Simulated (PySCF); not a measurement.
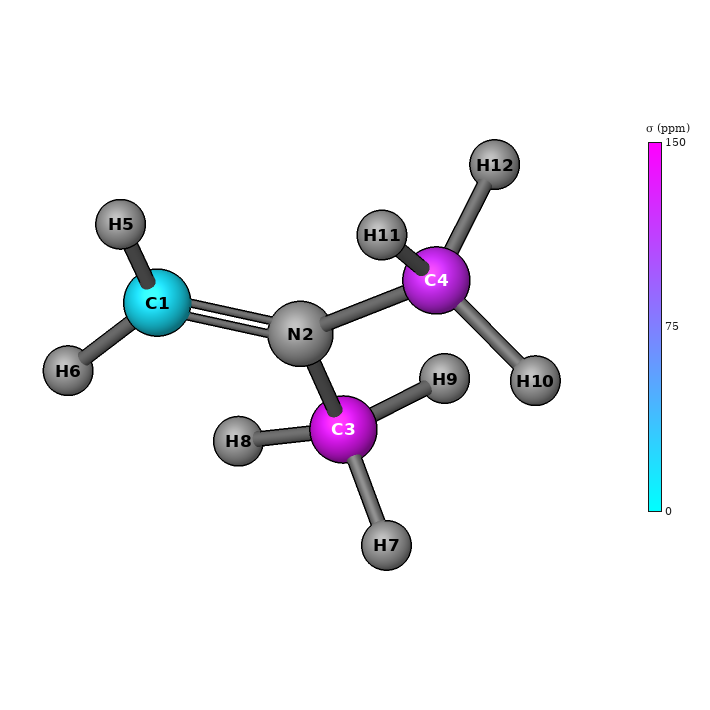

Atoms are coloured by their isotropic NMR shieldings (C only, the others grey). Charge +1, singlet. Geometry: a distorted geometry made from a computed GFN2-xTB structure, not a minimum. Properties computed with GIAO PBE0/pcSseg-1 NMR shielding, non-relativistic, gas phase (PySCF 2.14.0).

List the isotropic NMR shieldings of the C atoms.

```tsv
atom	σ (ppm)
C1	15.4
C3	137.0
C4	124.4
```

Cost: the PBE0/pcSseg-1 NMR shielding run behind this (12 atoms in its input) took 9.7 s on one thread (processor not recorded).
